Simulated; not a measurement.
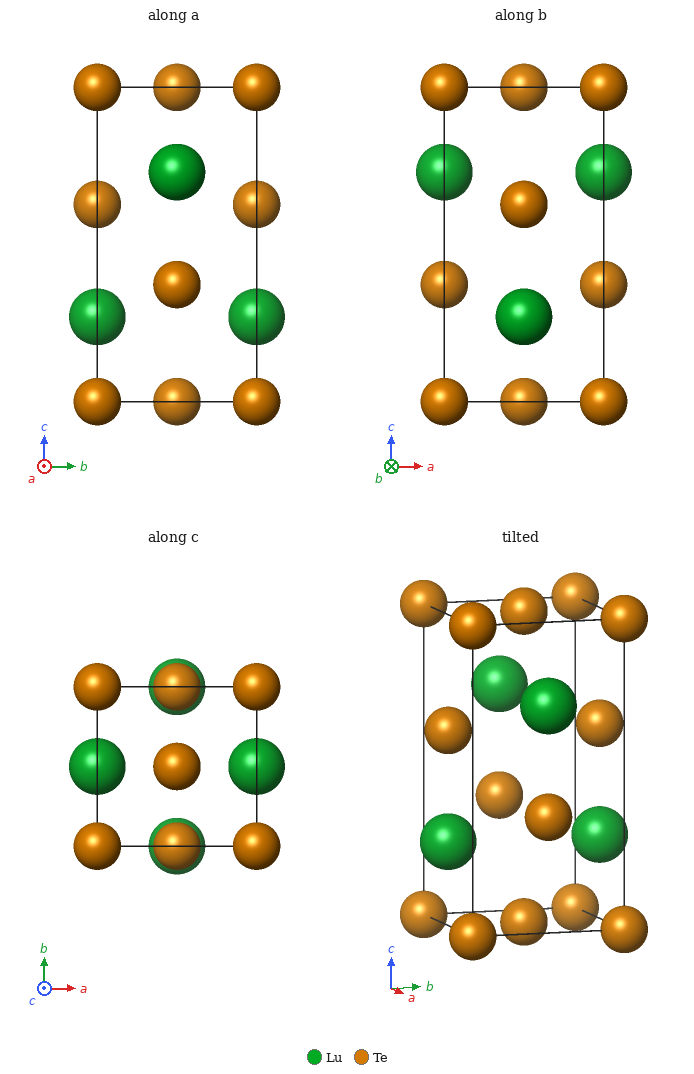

The figure gives a spheres-only picture of the atoms, viewed along the a axis, along the b axis, along the c axis and slightly off an axis. The outline marks the conventional unit cell.

Lattice parameters: a = 4.351 Å, b = 4.351 Å, c = 8.584 Å, α = 90.00°, β = 90.00°, γ = 90.00°.

### Set out the cell and atoms as a table of Wyckoff sites, with free fractional coordinates to two decimals.

Space group P4/nmm:1 (No. 129).
```
atom  site     x     y     z
  Lu    2c  0.50  0.00  0.27
  Te    2c  0.50  0.00  0.63
  Te    2a  0.00  0.00  0.00
```

Provenance: a structure type filled with these elements by a generator (whether the compound takes this form wasn't checked). Earlier steps of the study may have refined or changed the cell and positions. It went into a calculation with the program.

Time and hardware: the PBEsol single point behind this (24 atoms in its input) took 28 s on 8 threads of Intel Xeon Platinum 8488C (Sapphire Rapids), with a peak memory of 6.9 GiB. The host was shared, so the time is rough. The program was a development build.
